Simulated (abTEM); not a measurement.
# Atom columns of NaCl along [001]: a STEM simulation

NaCl, cubic, space group Fm3̄m (No. 225); a = 5.682 Å. Multislice simulation (abTEM) with 200 keV electrons focused to a probe of 25 mrad half-angle, through 23 Å of crystal along [001], averaged over 2 snapshots of vibrating atoms. The potential is that of free atoms plus the change by bonding from a PBE density from GPAW (a 450 eV cutoff and 6 × 6 × 6 k-points). The annular bright-field detector collects from 12 to 25 mrad. Columns that are equal by symmetry are averaged. Symbols in the lower left quarter mark the atom columns.

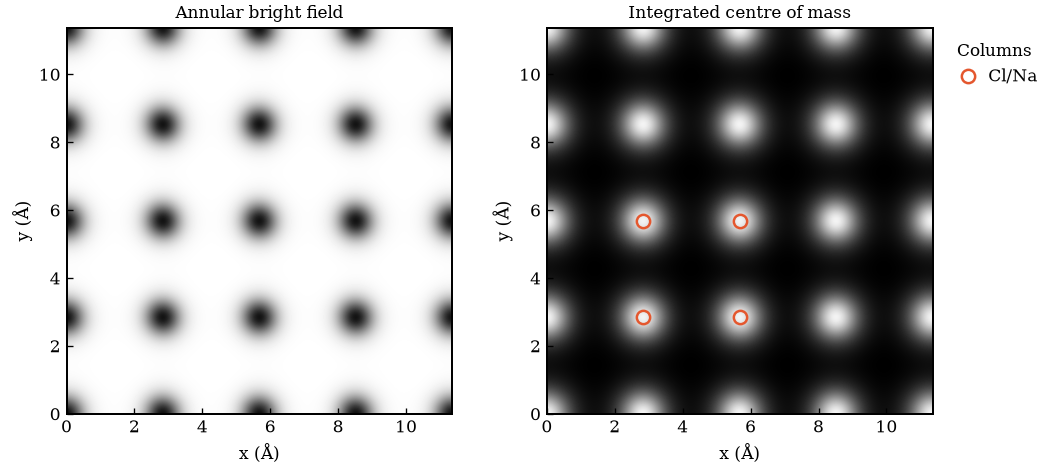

In the annular bright field atoms are dark: the Cl/Na column lies about 18 % under the open gap. The integrated centre-of-mass signal is built from the deflection of the beam and is bright on the atoms.

Measured cost: 99 s on 1 thread of Arm Neoverse N1, shared host (abTEM, STEM image, NaCl).
